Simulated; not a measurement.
# Run report: SiNH₄, single-point calculation

The run: single-point calculation of SiNH₄, multiplicity 2. Method and program: MP2/def2-TZVP, UHF.

The geometry was optimised with B3LYP/def2-SVP.

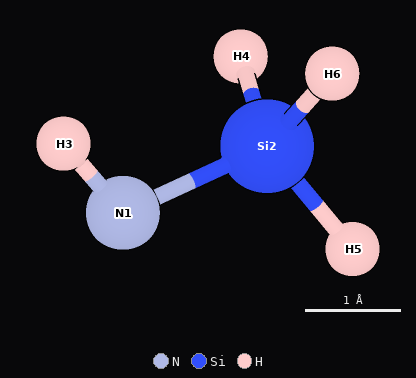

Fig. 1: The input geometry (ball-and-stick view, seen at a tilt; atoms are numbered from 1 in the order of the input). Bond lengths as drawn: H–N 1.03 Å, H–Si 1.49 to 1.50 Å and N–Si 1.77 Å.

### The input
```yaml
crystal:
  periodic: [false, false, false]
  atoms:
    - symbol: "N"
      position_ang: [0.180018, 0.653749, -0.002642]
    - symbol: Si
      position_ang: [0.594208, -0.827979, 0.871232]
    - symbol: H
      position_ang: [0.806200, 1.429649, 0.261808]
    - symbol: H
      position_ang: [1.979820, -1.261793, 0.500813]
    - symbol: H
      position_ang: [-0.366390, -1.903563, 0.513783]
    - symbol: H
      position_ang: [0.554844, -0.603063, 2.351906]
basis:
  gaussian: {orbitals: def2-TZVP}
magnetization: {spin_polarized: true, initial_magnetization: 1}
correlation: {method: mp2, frozen_orbitals: {H: 0, "N": 1, Si: 5}}
```

Command:
```bash
dft run job.yaml --threads 1 --pin off --max-ram 3480MiB --events-out events.jsonl --progress --plain --runs-dir runs
```

### The program's output
```
Functional definition: HF
  name "HF"
  exchange = exact_x
  correlation = 0
613 factors; integrals over basis functions are off by at most 1.3e-3 eV
mean field evaluation 1: about -9403.9162 eV, gradient 2.0e1 eV
mean field evaluation 2: about -9403.9268 eV, gradient 2.0e1 eV
mean field evaluation 4: about -9407.0670 eV, gradient 3.0e0 eV
mean field evaluation 8: about -9407.2300 eV, gradient 1.5e-1 eV
mean field evaluation 16: about -9406.4556 eV, gradient 6.5e0 eV
mean field -9407.23052781 eV, -345.7093454473 hartree, gradient 5.4e-6 eV, S^2 0.759394; 4 other end points of the search recorded, 0 dependent functions left out
6 core orbitals not correlated: weight in the atoms' cores, before any rotation towards them, 1.000 or more for the frozen orbitals, at most 0.000 for the correlated occupied ones
reference -9407.23052781 eV, -345.7093454473 hartree; 7, 6 occupied and 79, 80 virtual orbitals, 613 factors
second order -7.86545151 eV of doubles, -0.00000000 eV of singles
Total energy: -9415.09597933 eV, -345.9983954591 hartree
```

### Key numbers

```tsv
quantity	value
outcome	converged
total energy	−345.998395 hartree
SCF energy	−345.709345 hartree
MP2 energy	−345.998395 hartree
correlation energy	−0.289050 hartree
basis functions	92
⟨S²⟩	0.759
SCF solution under orbital rotations	stable
hardware	1 thread of Arm Neoverse V1, 24 GiB of memory available, shared host
wall time	1.8 s
peak memory	0.12 GiB
```
